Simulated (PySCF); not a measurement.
# N2H4 (hydrazine) at 6 levels

Aim: a comparison of 6 runs (SVWN5/STO-3G, UPBE0/STO-3G, r2SCAN/STO-3G, MP2/STO-3G, UMP2/STO-3G, QCISD(T)/STO-3G) of N2H4 (hydrazine). 

Program for the calculation: PySCF 2.14.0.

2 further runs of the same task are left out: 2 set aside as unsound or not needed.

## 1. The structure to begin with

The species is N2H4 (6 atoms), meant as a singlet with charge 0. SMILES: `NN`. One bond was lengthened or shortened from a relaxed shape.

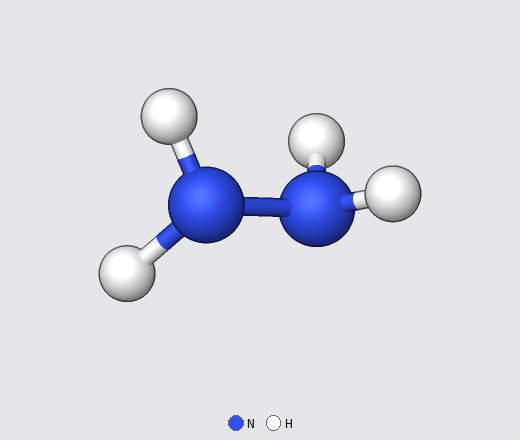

Viewed from a chosen angle; nitrogen blue, hydrogen white.

## 2. The energy at SVWN5/STO-3G (run 1)

The input, job.py:

```python
from pyscf import gto, dft

molecule = gto.Mole()
molecule.atom = '''
N   -0.249838  -0.571624   0.299601
N    0.332562   0.713876   0.193601
H   -1.190938  -0.607524  -0.076799
H    0.438700  -1.352200  -0.322700
H   -0.010838   1.234776  -0.605999
H    0.106762   1.232976   1.030801
'''
molecule.basis = 'sto-3g'
molecule.charge = 0
molecule.verbose = 4
molecule.max_memory = 1860
molecule.build()

myscf = dft.RKS(molecule)
myscf.xc = 'svwn'
myscf.grids.level = 5
myscf.conv_tol = 1e-10
myscf.kernel()
if not myscf.converged:
    myscf = myscf.newton().run(myscf.mo_coeff, myscf.mo_occ)

energy = myscf.e_tot
print('E = %.10f Eh' % energy)
```

Run with:

```sh
$ OMP_NUM_THREADS=1 python job.py
```

Output:

```text
PySCF version 2.14.0

[... 72 lines left out ...]
converged SCF energy = -109.411469621164
E = -109.4114696212 Eh
```

Run time: 1.7 s. Hardware: 1 thread of Arm Neoverse V1, shared host; peak memory 0.14 GiB.

## 3. A single-point energy at UPBE0/STO-3G (run 2)

The input, calc.py:

```python
from pyscf import gto, dft

molecule = gto.Mole()
molecule.atom = '''
N     -0.249838    -0.571624     0.299601
N      0.332562     0.713876     0.193601
H     -1.190938    -0.607524    -0.076799
H      0.438700    -1.352200    -0.322700
H     -0.010838     1.234776    -0.605999
H      0.106762     1.232976     1.030801
'''
molecule.verbose = 3
molecule.max_memory = 1860
molecule.charge = 0
molecule.basis = 'sto-3g'
molecule.build()

mf = dft.UKS(molecule, xc='pbe0')
mf.conv_tol = 1e-10
mf.grids.level = 5
mf.kernel()
if not mf.converged:
    mf = mf.newton().run(mf.mo_coeff, mf.mo_occ)
for _ in range(3):
    mo, _, stable, _ = mf.stability(return_status=True)
    if stable:
        break
    mf.kernel(mf.make_rdm1(mo, mf.mo_occ))

energy = mf.e_tot
print('Final energy', energy)
```

Run with:

```sh
$ OMP_NUM_THREADS=1 python calc.py
```

Output:

```text
converged SCF energy = -110.242094784609  <S^2> = 1.89182e-12  2S+1 = 1
<class 'pyscf.dft.uks.UKS'> wavefunction is stable in the internal stability analysis
Final energy -110.24209478460858
```

Wall time 10 s (1 thread of Arm Neoverse V1, shared host); peak memory 0.38 GiB.

Runs 3 to 5 aren't shown in full; the table further down has their settings and results.

## 4. The energy at QCISD(T)/STO-3G (run 6)

The input, geometry.xyz:

```xyz
6

N     -0.249838    -0.571624     0.299601
N      0.332562     0.713876     0.193601
H     -1.190938    -0.607524    -0.076799
H      0.438700    -1.352200    -0.322700
H     -0.010838     1.234776    -0.605999
H      0.106762     1.232976     1.030801
```

The input, input.py:

```python
from pyscf import gto, scf, cc

mol = gto.Mole()
mol.atom = 'geometry.xyz'
mol.basis = 'sto-3g'
mol.verbose = 3
mol.charge = 0
mol.max_memory = 1860
mol.build()

mf = scf.RHF(mol)
mf.conv_tol = 1e-10
mf.kernel()
if not mf.converged:
    mf = mf.newton().run(mf.mo_coeff, mf.mo_occ)

mycc = cc.QCISD(mf, frozen=2)
mycc.kernel()
e_t = mycc.qcisd_t()
e_tot = mycc.e_tot + e_t
print(f'total energy: {e_tot:.8f} hartree')
```

Run with:

```sh
$ OMP_NUM_THREADS=1 python input.py
```

Output:

```text
converged SCF energy = -109.718971185496
E(QCISD) = -109.8484995345498  E_corr = -0.1295283490536915
QCISD(T) correction = -0.000752328135504819
total energy: -109.84925186 hartree
```

It took 0.7 s on 1 thread of Arm Neoverse V1, shared host; peak memory 0.1 GiB.

## 5. All runs side by side

| run | level | follow instability | integration grid | energy (Eh) | dipole moment (D) of the reference | HOMO energy (eV) | LUMO energy (eV) | wall time |
| --- | --- | --- | --- | --- | --- | --- | --- | --- |
| 1 | SVWN5/STO-3G | – | 5 | -109.411470 | 2.18 | -1.80 | 6.14 | 1.7 s |
| 2 | UPBE0/STO-3G | yes | 5 | -110.242095 | 2.14 | -4.04 | 7.49 | 10 s |
| 3 | r2SCAN/STO-3G | – | 5 | -110.302559 | 2.13 | -2.61 | 6.24 | 2.9 s |
| 4 | MP2/STO-3G | – | – | -109.814226 | 2.11 | -8.92 | 13.34 | 0.74 s |
| 5 | UMP2/STO-3G | yes | – | -109.814226 | 2.11 | -8.92 | 13.34 | 0.78 s |
| 6 | QCISD(T)/STO-3G | – | – | -109.849252 | 2.11 | -8.92 | 13.34 | 0.7 s |

## 6. Results

| quantity | value |
| --- | --- |
| run 6: total energy | -109.84925 Eh |
| run 6: dipole moment (Hartree–Fock density) | 2.11 D |
| run 6: HOMO energy (Hartree–Fock orbitals) | -8.92 eV |
| run 6: LUMO energy (Hartree–Fock orbitals) | 13.34 eV |
| run 6: HOMO–LUMO gap (Hartree–Fock orbitals) | 22.25 eV |
| run 6: correlation energy (2 core orbitals frozen) | -130.3 mEh |
| run 6: (T) correction | -0.75 mEh |
| run 6: T1 diagnostic | 0.006 |

Over runs 1, 2, 3 the dipole moment (its size) runs from 2.13 D (r2SCAN/STO-3G) to 2.18 D (SVWN5/STO-3G). Over runs 1, 2, 3 the HOMO–LUMO gap runs from 7.94 eV (SVWN5/STO-3G) to 11.54 eV (UPBE0/STO-3G). Totals of different functionals can't be ranked against each other. In runs 1, 2, 3, 4, 5, 6 the basis is minimal, so the values are rough. All runs together took 17 s, the longest 10 s.
